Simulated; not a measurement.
# What other settings do to the phonons of TiSi (model cell, started as zinc blende)

Which inputs matter for the phonons of TiSi (model cell, started as zinc blende), and which break the run?

Main program and level: unnamed code; DFT PBEsol, scalar-relativistic, plane waves, PAW.

The structure was built from a prototype and need not be the compound's stable phase.

## (1) The starting structure

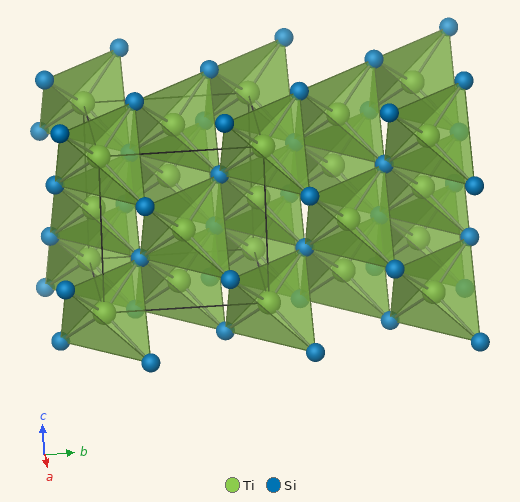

The cell as given, slightly off an axis (titanium green, silicon blue). 1×2×1 cells are drawn. This picture shows the conventional cell, with its axes. Some periodic images of atoms are drawn too.

## (2) Zone-centre response

The cell comes from relaxations at this level that are not shown. The zone centre comes first: it holds the modes that light can see, as far as symmetry allows. No field response is asked, and the gap on the mesh is small against the smearing.

The input, input.yaml:

```yaml
crystal:
  lattice:
    - [0.0, 2.8603676107, 2.8603676107]
    - [2.8603676107, 0.0, 2.8603676107]
    - [2.8603676107, 2.8603676107, 0.0]
  atoms:
    - { symbol: Ti, position: [0.0, 0.0, 0.0] }
    - { symbol: Si, position: [0.25, 0.25, 0.25] }
kpoints:
  mp_grid: { grid: [12, 12, 12] }
hamiltonian:
  xc: pbesol
scf:
  occupations: { method: gaussian, width: 0.1 }
output:
  eigenvalues: true
phonons:
  method: dfpt
```

Run with:

```
$ dft run input.yaml --threads 4 --pin off --max-ram 7168MiB --backend cpu --events-out ev --progress --plain --runs-dir out
```

Numbers of over 12 decimals in the logs are rounded to 6 here.

The program printed:

```text
zone centre: on kpoints.mp_grid the ground state, and the responses unless they are solved on pairs of k-points, stand on 163 of the mesh's 1728 k-points, reduced under 8 symmetry operations, with k and −k counted as one. Each operation leaves every solved displacement unchanged or reverses it
Engine: dft, aarch64-unknown-linux-gnu
Pseudopotentials: kind: paw
Pseudopotential: Ti, paw, valence charge 12, recommended cutoff 420 eV (normal), Ti.paw
Pseudopotential: Si, paw, valence charge 4, recommended cutoff 420 eV (normal), Si.paw
Functional definition: PBEsol
  exchange = pbesol_x
  correlation = pbesol_c
Crystal: 2 atoms, lattice volume = 46.805 Å³
Basis set: ecut = 420 eV, 941 PW (Γ), exchange–correlation on 60×60×60 points (8 copies of the dense FFT grid, shifted against one another)
Bands: 12, of which v1, the nominal top of the filled ones, is band 8 counted from 1 (7 counted from 0)
Symmetry: 24 space group operations
k-points: 163 of 1728 (irreducible under 8 space group operations, time reversal used)
Non-local potential: Ti, projectors of the file, l = 0: 3, l = 1: 2, l = 2: 3, l = 3: 1
Non-local potential: Si, projectors of the file, l = 0: 2, l = 1: 2, l = 2: 2
PAW form: soft (Blöchl's): semilocal exchange-correlation on the pseudo side does not see the compensation charge
PAW frozen core: Ti, regenerated for the run's functional, and the local potential with it (the file was generated under x = pbe(κ = 0.804, μ = 0.219515), c = pbe(β = 0.066725))
PAW frozen core: Si, regenerated for the run's functional, and the local potential with it (the file was generated under x = pbe(κ = 0.804, μ = 0.219515), c = pbe(β = 0.066725))
PAW one-centre angular grid: Ti, 590 points (default); XC on 64 Gauss nodes
PAW one-centre angular grid: Si, 110 points (default); XC on 64 Gauss nodes
Initial density: superposition of atomic densities (neutral atoms: chi_scale 0, normalization atom), corrected by the library's trained network
Initial wavefunctions: pseudopotential atomic-orbital guess
Functional: x = pbesol(κ = 0.804, μ = 0.123457), c = pbesol(β = 0.046)
SCF iter   1: F=—  HF=-3094.043049 eV  |F-HF|=—  |Δ(HF+E_count)|=         —  Δρ=7.89e-3  dr2=3.64e-2  ethr=1.77e-3  ⟨swp⟩=5.1  Hψ=10913  notcnv=0
preconditioner: auto → Kerker (q_TF=auto, 2.281 Å⁻¹)  [metal: Δε(μ)=0.065 eV  Ē_g=4.432 eV  σ=0.100 eV  W_gap=0.35  n_scr=14 (ndim 8)  ℏωp=15.4 eV  f_vac=0.000  D(μ)=0.28/eV (n_scr^D=0)]
SCF iter   2: F=—  HF=-3094.039468 eV  |F-HF|=—  |Δ(HF+E_count)|=   3.58e-3  Δρ=3.23e-3  dr2=6.40e-3  ethr=2.27e-4  ⟨swp⟩=1.7  Hψ=3457  notcnv=0
SCF iter   3: F=—  HF=-3094.038898 eV  |F-HF|=—  |Δ(HF+E_count)|=   5.70e-4  Δρ=4.94e-4  dr2=1.51e-4  ethr=4.00e-5  ⟨swp⟩=2.0  Hψ=2260  notcnv=0
SCF iter   4: F=—  HF=-3094.038921 eV  |F-HF|=—  |Δ(HF+E_count)|=   2.34e-5  Δρ=1.38e-4  dr2=1.64e-5  ethr=9.46e-7  ⟨swp⟩=2.1  Hψ=2582  notcnv=0
SCF iter   5: F=—  HF=-3094.038921 eV  |F-HF|=—  |Δ(HF+E_count)|=   3.44e-7  Δρ=3.64e-5  dr2=8.98e-7  ethr=1.02e-7  ⟨swp⟩=1.0  Hψ=1956  notcnv=0
SCF iter   6: F=—  HF=-3094.038921 eV  |F-HF|=—  |Δ(HF+E_count)|=   5.46e-7  Δρ=8.35e-6  dr2=2.92e-8  ethr=5.61e-9  ⟨swp⟩=2.0  Hψ=2487  notcnv=0
SCF iter   7: F=—  HF=-3094.038921 eV  |F-HF|=—  |Δ(HF+E_count)|=   2.60e-8  Δρ=1.80e-6  dr2=2.05e-9  ethr=1.82e-10  ⟨swp⟩=2.5  Hψ=2532  notcnv=0
SCF iter   8: F=—  HF=-3094.038921 eV  |F-HF|=—  |Δ(HF+E_count)|=  2.51e-10  Δρ=3.20e-7  dr2=4.47e-11  ethr=1.28e-11  ⟨swp⟩=2.0  Hψ=2394  notcnv=0
SCF iter   9: F=-3094.038921 eV  HF=-3094.038921 eV  |F-HF|=9.09e-13  |Δ(HF+E_count)|=  8.64e-12  Δρ=6.16e-8  dr2=2.83e-12  ethr=1.00e-12  ⟨swp⟩=5.0  Hψ=7242  notcnv=0
SCF 1 converged in 9 iterations: F = -3094.038921 eV  dr2 = 2.83e-12
  greatest PAW one-centre occupation: 0.999 electrons in one spin orbital (limit 2), on the Ti atom at site 0 (counted from 0), in its partial waves of l = 0
DFPT response loops at Γ: preconditioner auto → Kerker (q_TF=auto, 2.281 Å⁻¹) (partly filled bands, converged f_vac=0.000); β = 1.00, the filter's whole step (`scf.mixing.beta` (0.50) is not read by the response loops under this deck's `scf.mixing.preconditioner`; to damp them name `kerker` or `kerker_dos`, under which they read `scf.mixing.beta`, and type it under 1.00, their step now; both keys bind the ground state too); Broyden in place of MSR1
SCF converged after 9 iterations
Free energy (F): -3094.038921 eV
Harris-Foulkes:  -3094.038921 eV  (|F-HF|=9.09e-13)
Internal energy: -3094.037008 eV  (E = F + TS)
E sigma→0 (E₀):  -3094.037964 eV
Entropy (-TS):   -0.001914 eV (-0.957 meV/atom)
Fermi energy:    6.169634 eV
--- Per-component energies (eV) ---
  E_band       = -232.901713
  E_kinetic    = 309.691414
  E_local      = -1259.224396  (includes V_loc(G=0)·N_el)
  E_nonlocal   = 37.674231
  E_hartree    = 508.870738
  E_xc         = -149.542832
  E_vxc        = -165.791299  (∫ρ·V_xc dr)
  E_paw        = -1521.543382  (= ΣΔE_a)
  E_vpaw       = -172.993230  (= ΣTr[D̂ρ^β])
  E_aug_tail   = 0.000111  (compensation charges beyond the density's cutoff)
  E_ewald      = -1020.133837
  E_core_change = 0.170945  (= ΣΔE_core)
  E_smearing   = -0.001914  (= −TS)
  E_closure    = 0.000000  (closes the sum)
  Σ components = -3094.038921   (vs F -3094.038921, Δ=0.00e0)
--- Band table (eV; the first three rows and the last of 163) ---
  k-point 0: bands = [... 4 lower, -1.8644, 5.1551, 5.1551, 5.1551, 7.1996, 7.1996, 11.9191, 12.5176]
  k-point 1: bands = [... 4 lower, -1.7864, 5.0523, 5.1834, 5.1834, 7.1811, 7.1811, 11.5255, 12.3340]
  k-point 2: bands = [... 4 lower, -1.5610, 4.7773, 5.2557, 5.2557, 7.1496, 7.1496, 10.4716, 11.9346]
  k-point 162: bands = [... 4 lower, 0.2583, 4.2134, 4.8155, 5.9000, 6.3164, 7.2145, 7.7928, 8.4057]
--- Phonons (Γ-DFPT): 2 representative perturbations + reference, on 163 of 1728 k-points (Σ response iterations 6) ---
  k mesh reduced under 8 symmetry operations, with k and −k counted as one. Each operation leaves every solved displacement unchanged or reverses it
  ASR residual: 1.237e-5 → 0.000e0 eV/Å²; symmetrization residual: 4.648e-6 eV/Å²
  ASR residual per site (eV/Å²): 1.24e-5 7.26e-6
  Γ frequencies (cm⁻¹): 0.00 0.00 0.00 324.10 324.10 324.10
  non-analytic LO–TO correction: not included (Born effective charges unavailable; polar crystals: no LO–TO splitting at Γ)
```

Run time: 6.6 s. Hardware: 4 threads of Arm Neoverse V2, shared host; peak memory 0.59 GiB; 24 s of CPU time.

The column dr2 measures how far the density is from self-consistency, as an energy; F and HF (Harris–Foulkes) agree once it is small.

This step gave:

```yaml
volume_per_atom: 23.40 Å³
gap_on_the_k_mesh: 0.04239 eV
sum_rule_residual_before_enforcement: 1.24e-5 eV/Å²
point_group: -43m
highest_optical_mode_at_the_zone_centre_no_lo_to_term: 324.1 cm⁻¹
lowest_optical_zone_centre_mode: 324.1 cm⁻¹
```

Without the LO-TO term. Patterns of degenerate modes are one choice out of their space. Modes at Γ, with each element's share of the kinetic energy:

```
mode  frequency (cm⁻¹)  symmetry  Ti %  Si %
   1               0.0  acoustic    63    37
   2               0.0  acoustic    63    37
   3               0.0  acoustic    63    37
   4             324.1        T2    37    63
   5             324.1        T2    37    63
   6             324.1        T2    37    63
```

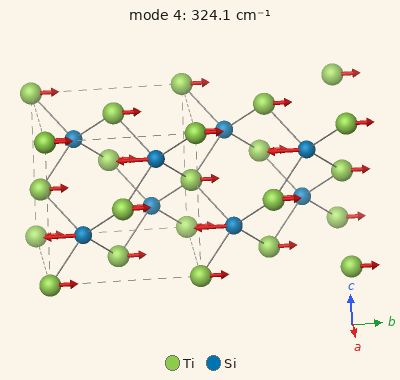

Displacement patterns of mode 4 at Γ; arrows are exaggerated. Bonds to atoms that aren't drawn are left out. 1×2×1 conventional cells are drawn. Some periodic images of atoms are drawn too.

Before it was imposed, the acoustic sum rule was missed by 1.2e-5 eV/Å². Small misses are needed for a sound result but don't prove that mesh and cutoff are converged. The lowest optical mode is real, 324 cm⁻¹.

## (3) Response at finite wavevector

Stability and thermal properties need the whole zone. Linear response on a 4×4×4 q mesh gives force constants as far as a supercell of that size would.

Changes to input.yaml since step 2:

```diff
@@ -18 +18,8 @@
   method: dfpt
+  qmesh: [4, 4, 4]
+  temperatures: { t_max: 1000, t_step: 50 }
+  qpath:
+    path:
+      - [[0.0, 0.0, 0.0], [-0.5, -0.5, 0.0], [-0.375, -0.375, 0.25]]
+      - [[-0.375, 0.0, 0.375], [0.0, 0.0, 0.0], [0.0, 0.0, 0.5], [-0.5, -0.25, 0.25], [-0.5, -0.5, 0.0]]
+    npoints: 10
```

The program printed:

```text
Warning: phonons: the dynamical matrix that this run interpolates holds no multipole term above the dipole-dipole one, and a site of this crystal is no centre of inversion, so its interpolated transverse optical and acoustic branches and sound speeds can stay off near Gamma, and the density of states and the thermodynamics with them. What a run solves at a wave vector of phonons.qpoints, Gamma apart, where the deck admits one, is free of this, and under fd what a larger phonons.supercell samples
[...]
Crystal: 2 atoms, lattice volume = 46.805 Å³
Basis set: ecut = 420 eV, 941 PW (Γ), exchange–correlation on 60×60×60 points (8 copies of the dense FFT grid, shifted against one another)
Bands: 12, of which v1, the nominal top of the filled ones, is band 8 counted from 1 (7 counted from 0)
Symmetry: 24 space group operations
k-points: 72 of 1728 (time reversal used)
[...]
SCF iter   1: F=—  HF=-3094.043091 eV  |F-HF|=—  |Δ(HF+E_count)|=         —  Δρ=7.89e-3  dr2=3.64e-2  ethr=1.77e-3  ⟨swp⟩=5.1  Hψ=4801  notcnv=0
[...]
SCF iter   9: F=-3094.038921 eV  HF=-3094.038921 eV  |F-HF|=4.55e-13  |Δ(HF+E_count)|=  9.09e-12  Δρ=6.17e-8  dr2=2.83e-12  ethr=1.00e-12  ⟨swp⟩=5.0  Hψ=3196  notcnv=0
SCF 1 converged in 9 iterations: F = -3094.038921 eV  dr2 = 2.83e-12
[...]
iter 1 solved again at ethr=7.74e-8 eV; its pass at ethr=3.10e-3 eV (dr2=1.24e-5 eV) is discarded
SCF iter   1: F=—  HF=-3094.038922 eV  |F-HF|=—  |Δ(HF+E_count)|=         —  Δρ=4.59e-7  dr2=9.37e-11  ethr=7.74e-8  ⟨swp⟩=3.0  Hψ=7281  notcnv=0
eigensolver tolerance schedule: the retry pair's looser diagonalisation over-reported the residual by 132152.35 of it (diagonalisation noise at an unbounded share of the residual, at the tolerance the schedule requests for it); recorded, not acted on — ethr = c·dr2/N_el stays at c = 1.0e-1
[...]
SCF iter   2: F=—  HF=-3094.038921 eV  |F-HF|=—  |Δ(HF+E_count)|=   1.14e-6  Δρ=2.55e-7  dr2=3.21e-11  ethr=1.00e-12  ⟨swp⟩=3.1  Hψ=1917  notcnv=0
[...]
SCF iter   8: F=-3094.038921 eV  HF=-3094.038921 eV  |F-HF|=4.55e-13  |Δ(HF+E_count)|=    0.00e0  Δρ=5.02e-9  dr2=1.16e-14  ethr=1.00e-12  ⟨swp⟩=1.0  Hψ=2016  notcnv=0
SCF 2 converged in 8 iterations: F = -3094.038921 eV  dr2 = 1.16e-14
k-points: 280 of 1728 (irreducible under 4 space group operations, time reversal used)
[...]
SCF iter   7: F=-3094.038311 eV  HF=-3094.038311 eV  |F-HF|=9.09e-13  |Δ(HF+E_count)|=  2.00e-11  Δρ=4.95e-8  dr2=7.96e-13  ethr=1.00e-12  ⟨swp⟩=3.0  Hψ=10702  notcnv=0
SCF 3 converged in 7 iterations: F = -3094.038311 eV  dr2 = 7.96e-13
NSCF: frozen V_eff on 280 k-points
[...]
DFPT response loops at Γ: preconditioner auto → none (the input reference at scf.mixing.eps_inf says where Resta's filter doesn't serve); β = 0.50; Broyden in place of MSR1
── the response to a field inside a basis, on 14×14×14 k-points: an SCF that follows is theirs, and a resumed run solves both again ──
Bands: 9, of which v1, the nominal top of the filled ones, is band 8 counted from 1 (7 counted from 0)
k-points: 280
[...]
Eigensolver: Dense (280 Hₖ)
SCF iter   1: F=—  HF=-3094.037050 eV  |F-HF|=—  |Δ(HF+E_count)|=         —  Δρ=6.12e-5  dr2=9.58e-7  ethr=1.00e-1
[...]
SCF iter   4: F=-3094.037050 eV  HF=-3094.037050 eV  |F-HF|=2.15e-9  |Δ(HF+E_count)|=   2.23e-7  Δρ=7.71e-6  dr2=1.09e-8  ethr=4.09e-9
SCF 1 converged in 4 iterations: F = -3094.037050 eV  dr2 = 1.09e-8
[...]
DFPT response loops at q = (0, 0, 0) (fractional): preconditioner auto → Kerker (q_TF=auto, 2.281 Å⁻¹) (partly filled bands, converged f_vac=0.000); β = 1.00, the filter's whole step (`scf.mixing.beta` (0.50) is not read by the response loops under this deck's `scf.mixing.preconditioner`; to damp them name `kerker` or `kerker_dos`, under which they read `scf.mixing.beta`, and type it under 1.00, their step now; both keys bind the ground state too); Broyden in place of MSR1
[...]
SCF converged after 9 iterations
Free energy (F): -3094.038921 eV
[...]
Internal energy: -3094.037008 eV  (E = F + TS)
E sigma→0 (E₀):  -3094.037964 eV
Entropy (-TS):   -0.001914 eV (-0.957 meV/atom)
Fermi energy:    6.169634 eV
[...]
--- Band table (eV; the first three rows and the last of 72) ---
  k-point 0: bands = [... 4 lower, -1.8644, 5.1551, 5.1551, 5.1551, 7.1996, 7.1996, 11.9191, 12.5176]
  k-point 1: bands = [... 4 lower, -1.7864, 5.0523, 5.1834, 5.1834, 7.1811, 7.1811, 11.5255, 12.3340]
  k-point 2: bands = [... 4 lower, -1.5610, 4.7773, 5.2557, 5.2557, 7.1496, 7.1496, 10.4716, 11.9346]
  k-point 71: bands = [... 4 lower, 0.2583, 4.2134, 4.8155, 5.9000, 6.3164, 7.2145, 7.7928, 8.4057]
--- Phonons (Γ-DFPT): 2 representative perturbations + reference (Σ response iterations 6) ---
  ASR residual: 1.056e-5 → 0.000e0 eV/Å²; symmetrization residual: 4.814e-6 eV/Å²
  ASR residual per site (eV/Å²): 1.06e-5 7.04e-6
  Γ frequencies (cm⁻¹): 0.00 0.00 0.00 324.10 324.10 324.10
  Unit cell's response to a homogeneous field: 3 representative field directions (Σ response iterations 15)
  ε∞ (high-frequency dielectric tensor):
       89.398913    -0.000000    -0.000000
       -0.000000    89.398913    -0.000000
       -0.000000    -0.000000    89.398913
  ε⁰ (static dielectric tensor): not given — the deck does not say what the cell's rigid motions are, and on a molecule in a box or a wire the rigid rotations would enter the sum over the modes at Γ. For a crystal or a slab, whose only rigid motions are the translations, set phonons.rigid_motions: translations.
  Born effective charges Z* (e; rows j = field, columns β = displacement):
    site 0:
         6.18513    0.00000    0.00000
        -0.00000    6.18513    0.00000
         0.00000    0.00000    6.18513
    site 1:
        -6.18513   -0.00000   -0.00000
         0.00000   -6.18513   -0.00000
        -0.00000   -0.00000   -6.18513
  Z* charge neutrality: 3.242e-4 e pre-enforcement
  solved inside a basis spanned on the 12×12×12 k-mesh, on 14×14×14 k-points transformed towards the longest dipole: ε∞ is read to err by 3.6e-1, Z* by 3.3e-2 e; Z* is corrected for what the basis lacks
  optical modes at Γ without the LO–TO term, one row a degenerate level:
      ω (cm⁻¹)  modes    IR ((D/Å)²/amu)
        324.10      3           149.5925
  optical modes at Γ + LO–TO along q̂ = [1.0000, 0.0000, 0.0000]:
      ω (cm⁻¹)  modes    IR ((D/Å)²/amu)
        324.10      2            99.7283
        361.19      1            49.8642
  optical modes at Γ + LO–TO along q̂ = [0.0000, 1.0000, 0.0000]:
      ω (cm⁻¹)  modes    IR ((D/Å)²/amu)
        324.10      2            99.7283
        361.19      1            49.8642
  optical modes at Γ + LO–TO along q̂ = [0.0000, 0.0000, 1.0000]:
      ω (cm⁻¹)  modes    IR ((D/Å)²/amu)
        324.10      2            99.7283
        361.19      1            49.8642
--- Phonons (arbitrary-q DFPT): 8 irreducible q on the 4×4×4 mesh ---
  q = [0.0000, 0.0000, 0.0000] (star 1, of the zone-centre solve; hermiticity 1.41e-6, symmetrization 1.07e-12): -0.00 -0.00 0.00 324.10 324.10 324.10
  q = [0.0000, 0.0000, 0.2500] (star 8, 2 solved perturbations on 936 of 1728 k-point pairs; hermiticity 6.48e-7, symmetrization 4.38e-13): -49.05 -49.05 100.15 331.38 331.38 358.36
[...]
q = [0.0000, 0.2500, 0.2500] (star 6, 4 solved perturbations in 1608 linear systems a pass and spin channel, the states on 510 of 1728 k-point pairs; hermiticity 6.69e-7, symmetrization 3.87e-13): -69.10 -69.10 121.60 323.86 323.86 353.88
[...]
sum rule: each row above includes the acoustic sum rule's correction from the zone centre's row sums; it moved no ω² by more than (0.26 cm⁻¹)²
  mesh force constants: q→R imaginary residual 2.97e-18; ASR residual 1.056e-5 → 0.000e0 eV/Å²; symmetrization residual 4.441e-15 eV/Å²
  interpolated dispersion: 63 rows × 6 modes
  density of states and harmonic sums: on the 20×20×20 q-mesh, interpolated from the force constants of a 4×4×4 supercell (with the dipole–dipole term)
  largest difference from the sums on the solved wave vectors: F 4.11e-3 eV, S 5.45e-6 and C_V 1.35e-6 eV/K
  zero-point energy: 0.070730 eV/cell   skipped modes (ω ≤ 0): 513, of them read as no rigid motion or as one in doubt: 510 (2.000e0 modes/cell left out, lowest -106.14 cm⁻¹)   left out of the sums: 3.33e-1 of the cell's modes: C_V's classical limit lies that fraction below 3 k_B per atom; for a crystal, a wire or a layer, F and S can be off by more, and a phonons.interpolated_qmesh denser along its periods is the remedy for the sampling
```

It took 3 min on 4 threads; peak memory 2.3 GiB.

This step gave:

| Property | Result |
| --- | --- |
| sum-rule residual before enforcement | 1.06e-5 eV/Å² |
| lowest frequency on the path | -105.7 cm⁻¹ |
| highest frequency on the path or at a solved wavevector | 363.5 cm⁻¹ |
| lowest mode on the q mesh (acoustic modes at Γ apart) | -101.0 cm⁻¹ |

Frequencies (cm⁻¹) solved at each irreducible wavevector; negative means imaginary. Frequencies by wavevector, by row:

```
q in reciprocal lattice units  star  mode 1  mode 2  mode 3  mode 4  mode 5  mode 6
                        0 0 0     1       0       0       0   324.1   324.1   324.1
                     0 0 0.25     8     -49     -49   100.2   331.4   331.4   358.4
                     0 0 -0.5     4   -60.7   -60.7   149.7   334.8   335.8   335.8
                  0 0.25 0.25     6   -69.1   -69.1   121.6   323.9   323.9   353.9
                  0 0.25 -0.5    24   -94.3   -75.8     188   316.8   321.4   324.6
                 0 0.25 -0.25    12   -86.9   -64.6   168.6   318.1     331   334.8
                  0 -0.5 -0.5     3   -89.8   -89.8   215.2   287.1     311     311
              0.25 -0.5 -0.25     6    -101   -95.5     217   301.6   303.7   317.3
```

Symmetry leaves 8 wavevectors to solve. The lowest mode among them, the acoustic zeros apart, lies at q = (0.25, -0.5, -0.25) and is imaginary, 101.0i cm⁻¹, so the energy falls along it. Between them the interpolated path dips to 106i cm⁻¹.

(Continued in part 2 of 2.)

[Logs are printed without paths, hosts, clocks, repeated set-up lines and the standing remarks that a program may print on its own settings, such as how far it seeks lower states.]

[Hosts, paths, dates, database ids (printed as entryN), source tags and the programs' standing remarks are cut or masked in the printed files.]
